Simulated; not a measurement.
**One shape, several levels: doublet [C3H8O2]+**

Wanted: a comparison of 6 runs (UHF/cc-pVDZ, UB3LYP/6-31G*, U-r2SCAN/cc-pVDZ, UCAM-B3LYP/cc-pVDZ, UPBE/cc-pVDZ, UPBE0/cc-pVDZ) of doublet [C3H8O2]+. 

The results are computed with an electronic-structure code.

49 further runs of the same task are left out: 49 set aside as unsound or not needed. Runs told in other sessions of the task aren't counted.

### 1 Starting point

The species is [C3H8O2]+ (13 atoms), meant as a doublet with charge +1. SMILES of the parent species: `CC(O)CO`. The shape is that of a PBE0-D4/def2-TZVP optimisation. This is one conformer, not always the lowest. That shape belongs to the parent species and isn't relaxed for this state.

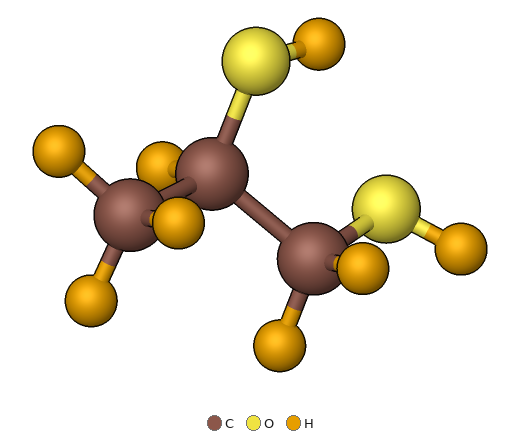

Viewed from a chosen angle; carbon brown, oxygen yellow, hydrogen amber.

### 2 A single-point energy at UHF/cc-pVDZ (run 1)

Input file molecule.yaml:

```yaml
crystal:
  periodic: [false, false, false]
  atoms:
    - {symbol: C, position_ang: [-1.436080, 0.479960, 0.609470]}
    - {symbol: C, position_ang: [-0.120920, 0.522270, -0.129310]}
    - {symbol: O, position_ang: [0.781700, 1.306260, 0.620850]}
    - {symbol: C, position_ang: [0.453850, -0.861130, -0.342780]}
    - {symbol: O, position_ang: [1.701200, -0.694950, -0.995320]}
    - {symbol: H, position_ang: [-1.813330, 1.492590, 0.757890]}
    - {symbol: H, position_ang: [-1.307260, 0.018410, 1.591510]}
    - {symbol: H, position_ang: [-2.181870, -0.086910, 0.047700]}
    - {symbol: H, position_ang: [-0.271620, 0.976190, -1.121730]}
    - {symbol: H, position_ang: [1.649140, 1.172880, 0.222610]}
    - {symbol: H, position_ang: [0.582560, -1.347000, 0.633390]}
    - {symbol: H, position_ang: [-0.233470, -1.464090, -0.950720]}
    - {symbol: H, position_ang: [2.196100, -1.514510, -0.943540]}
basis:
  gaussian: {orbitals: cc-pVDZ}
hamiltonian: {xc: hf}
output: {orbitals: {seedname: orbitals}}
magnetization: {spin_polarized: true, initial_magnetization: 1}
accuracy: high
total_charge: 1
```

On the command line:

```bash
$ dft run molecule.yaml --threads 1 --pin off --max-ram 3480MiB --events-out events.jsonl --progress --plain --runs-dir runs
```

The program printed:

```text
Warning: RAYON_NUM_THREADS=1 ignored (pool sized by the plan → 1); use --threads N
Functional definition: HF
  name "HF"
  exchange = exact_x
  correlation = 0
2689 factors; integrals over basis functions are off by at most 3.6e-9 eV
mean field evaluation 1: about -7276.0822 eV, gradient 3.6e1 eV
mean field evaluation 2: about -7276.2836 eV, gradient 3.6e1 eV
mean field evaluation 4: about -7282.1367 eV, gradient 4.2e0 eV
mean field evaluation 8: about -7283.2575 eV, gradient 2.0e0 eV
mean field evaluation 16: about -7283.4508 eV, gradient 4.4e-7 eV
mean field evaluation 32: about -7280.2202 eV, gradient 4.2e0 eV
mean field evaluation 64: about -7279.0634 eV, gradient 1.9e1 eV
mean field -7283.45076756 eV, -267.6618788077 hartree, gradient 2.7e-8 eV, S^2 0.760860; 1 other end points of the search recorded, 0 dependent functions left out
reference -7283.45076756 eV, -267.6618788077 hartree; 21, 20 occupied and 89, 90 virtual orbitals, 2689 factors
Total energy: -7283.45076756 eV, -267.6618788077 hartree
```

It took 9.6 s on 1 thread of Arm Neoverse V2, shared host; peak memory 0.48 GiB.

### 3 A single-point energy at UB3LYP/6-31G(d) (Cartesian functions) (run 2)

Input file in.yaml:

```yaml
crystal:
  periodic: [false, false, false]
  atoms:
    - symbol: C
      position_ang: [-1.436080, 0.479960, 0.609470]
    - symbol: C
      position_ang: [-0.120920, 0.522270, -0.129310]
    - symbol: O
      position_ang: [0.781700, 1.306260, 0.620850]
    - symbol: C
      position_ang: [0.453850, -0.861130, -0.342780]
    - symbol: O
      position_ang: [1.701200, -0.694950, -0.995320]
    - symbol: H
      position_ang: [-1.813330, 1.492590, 0.757890]
    - symbol: H
      position_ang: [-1.307260, 0.018410, 1.591510]
    - symbol: H
      position_ang: [-2.181870, -0.086910, 0.047700]
    - symbol: H
      position_ang: [-0.271620, 0.976190, -1.121730]
    - symbol: H
      position_ang: [1.649140, 1.172880, 0.222610]
    - symbol: H
      position_ang: [0.582560, -1.347000, 0.633390]
    - symbol: H
      position_ang: [-0.233470, -1.464090, -0.950720]
    - symbol: H
      position_ang: [2.196100, -1.514510, -0.943540]
basis:
  gaussian:
    orbitals: "6-31G*"
output: {orbitals: {seedname: orbitals}}
magnetization:
  spin_polarized: true
  initial_magnetization: 1
hamiltonian:
  xc: {name: B3LYP}
total_charge: 1
accuracy: high
```

On the command line:

```bash
$ dft run in.yaml --threads 1 --pin off --max-ram 3480MiB --events-out events.jsonl --progress --plain --runs-dir runs
```

The program printed:

```text
Warning: RAYON_NUM_THREADS=1 ignored (pool sized by the plan → 1); use --threads N
Functional definition: B3LYP
  name "B3LYP"
  parameter a0 = 0.2
  parameter ax = 0.72
  parameter ac = 0.81
  exchange = (1 - a0 - ax)*slater_x + ax*b88_x + a0*exact_x
  correlation = (1 - ac)*vwn_rpa_c + ac*lyp_c
2197 factors; integrals over basis functions are off by at most 3.4e-9 eV
mean field evaluation 1: about -7312.1543 eV, gradient 5.6e1 eV
mean field evaluation 2: about -7298.8117 eV, gradient 8.0e1 eV
mean field evaluation 4: about -7323.6410 eV, gradient 1.9e1 eV
mean field evaluation 8: about -7325.0977 eV, gradient 5.4e-1 eV
mean field evaluation 16: about -7325.2872 eV, gradient 5.5e-2 eV
mean field evaluation 32: about -7325.2872 eV, gradient 1.6e-6 eV
mean field -7325.38734618 eV, -269.2030196461 hartree, gradient 2.9e-8 eV, S^2 0.753461; 6 other end points of the search recorded, 0 dependent functions left out
reference -7325.38737881 eV, -269.2030208452 hartree; 21, 20 occupied and 70, 71 virtual orbitals, 2197 factors
Total energy: -7325.38737881 eV, -269.2030208452 hartree
```

Run time: 32 s. Hardware: 1 thread of Arm Neoverse V2, shared host; peak memory 0.46 GiB.

Runs 3 to 5 aren't shown in full; the table further down has their settings and results.

### 4 The energy at UPBE0/cc-pVDZ (run 6)

Input file run.yaml:

```yaml
crystal:
  periodic: [false, false, false]
  atoms:
    - {symbol: C, position_ang: [-1.436080, 0.479960, 0.609470]}
    - {symbol: C, position_ang: [-0.120920, 0.522270, -0.129310]}
    - {symbol: O, position_ang: [0.781700, 1.306260, 0.620850]}
    - {symbol: C, position_ang: [0.453850, -0.861130, -0.342780]}
    - {symbol: O, position_ang: [1.701200, -0.694950, -0.995320]}
    - {symbol: H, position_ang: [-1.813330, 1.492590, 0.757890]}
    - {symbol: H, position_ang: [-1.307260, 0.018410, 1.591510]}
    - {symbol: H, position_ang: [-2.181870, -0.086910, 0.047700]}
    - {symbol: H, position_ang: [-0.271620, 0.976190, -1.121730]}
    - {symbol: H, position_ang: [1.649140, 1.172880, 0.222610]}
    - {symbol: H, position_ang: [0.582560, -1.347000, 0.633390]}
    - {symbol: H, position_ang: [-0.233470, -1.464090, -0.950720]}
    - {symbol: H, position_ang: [2.196100, -1.514510, -0.943540]}
basis:
  gaussian: {orbitals: cc-pVDZ}
total_charge: 1
magnetization: {spin_polarized: true, initial_magnetization: 1}
hamiltonian: {xc: {name: PBE0}}
accuracy: high
output: {orbitals: {seedname: orbitals}}
```

On the command line:

```bash
$ dft run run.yaml --threads 1 --pin off --max-ram 3480MiB --events-out events.jsonl --progress --plain --runs-dir runs
```

The program printed:

```text
Warning: RAYON_NUM_THREADS=1 ignored (pool sized by the plan → 1); use --threads N
Functional definition: PBE0
  name "PBE0"
  parameter a = 0.25
  parameter kappa = 0.804
  parameter beta = 0.06672455060314922
  exchange = (1 - a)*pbe_x(kappa = kappa, mu = beta*pi^2/3) + a*exact_x
  correlation = pbe_c(beta = beta)
2689 factors; integrals over basis functions are off by at most 3.6e-9 eV
mean field evaluation 1: about -7305.6781 eV, gradient 5.1e1 eV
mean field evaluation 2: about -7293.9721 eV, gradient 7.3e1 eV
mean field evaluation 4: about -7315.8731 eV, gradient 1.9e1 eV
mean field evaluation 8: about -7317.3039 eV, gradient 7.9e-1 eV
mean field evaluation 16: about -7317.6460 eV, gradient 1.3e-1 eV
mean field evaluation 32: about -7317.7211 eV, gradient 5.4e-4 eV
mean field -7317.72108218 eV, -268.9212896407 hartree, gradient 1.7e-8 eV, S^2 0.754139; 2 other end points of the search recorded, 0 dependent functions left out
reference -7317.72108466 eV, -268.9212897318 hartree; 21, 20 occupied and 89, 90 virtual orbitals, 2689 factors
Total energy: -7317.72108466 eV, -268.9212897318 hartree
```

It took 30 s on 1 thread of Arm Neoverse V2, shared host; peak memory 0.58 GiB.

### 5 Overview of the runs

```csv
run,level,Cartesian functions,energy (Eh),HOMO energy (eV),LUMO energy (eV),⟨S²⟩,wall time
1,UHF/cc-pVDZ,no,-267.661879,-17.73,-6.42,0.761,9.6 s
2,UB3LYP/6-31G* (Cartesian functions),yes,-269.203021,-13.69,-12.35,0.753,32 s
3,U-r2SCAN/cc-pVDZ,no,-269.086163,-12.95,-12.78,0.753,57 s
4,UCAM-B3LYP/cc-pVDZ,no,-269.091927,-15.08,-11.14,0.755,31 s
5,UPBE/cc-pVDZ,no,-268.912152,-12.76,-12.65,0.751,28 s
6,UPBE0/cc-pVDZ,no,-268.921290,-13.82,-12.15,0.754,30 s
```

### 6 Summary of results

| quantity | value |
| --- | --- |
| run 6: total energy | -268.92129 Eh |
| run 6: HOMO energy (highest over α and β) | -13.82 eV |
| run 6: LUMO energy (lowest over α and β) | -12.15 eV |
| run 6: ⟨S²⟩ | 0.754 |

What this shows: Totals of different functionals can't be ranked against each other. All runs together took 3.1 min, the longest 57 s.
